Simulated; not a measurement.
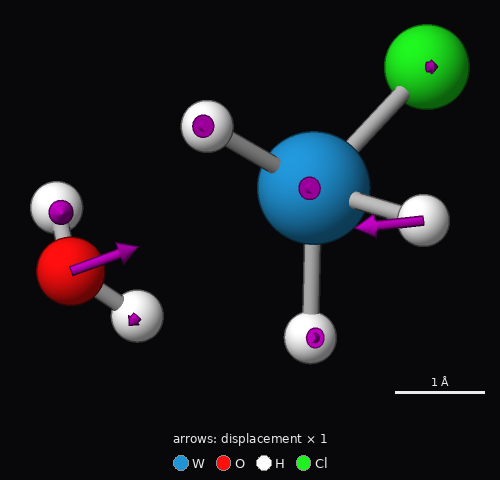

A relaxation of WH₅OCl. The starting structure is drawn; purple arrows show the displacements, at their true length. The two geometries are superimposed by the best rigid fit.

A ball-and-stick model, seen at a tilt.

The run was meant to prepare an end point of a later path (reaction) calculation, from a guessed geometry; whether the relaxed structure still is that end point isn't judged here.

Method: RKS PBE/def2-SVP. Set-up: no spin polarisation; force threshold 0.03 eV/Å; at most 50 steps.

What did the optimiser do to the structure, and how much energy did it gain?

The energy falls by 87.1 kJ/mol in 12 accepted moves (13 points after the start). The largest force component goes from 0.95 to 0.026 eV/Å. The line search rejected the trial step at point 9 of the run, counted from 0. The atom that moves furthest after the best rigid fit is an H atom (0.89 Å). Largest moves by element: H 0.89 Å, O 0.83 Å, W 0.36 Å, Cl 0.14 Å. Near-neighbour distances that change, for instance: O–W 3.120 → 2.133 Å, H–W 3.425 → 2.786 Å, H–W 2.924 → 2.785 Å, Cl–W 2.229 → 2.253 Å. New bonds form, among them: O–W (3.12 → 2.13 Å). Among the angles between lasting bonds that change: H–W–H 102.9° → 79.0°, Cl–W–H 93.9° → 107.9°, H–O–H 102.6° → 109.4°. Cost: 53 s on 1 thread of Arm Neoverse V1, on a shared host, peak memory 0.13 GiB.

Limits of the set-up: the start holds two separate molecules, 2.3 Å apart at their closest, whose relative position is a soft coordinate and is computed without a dispersion correction.
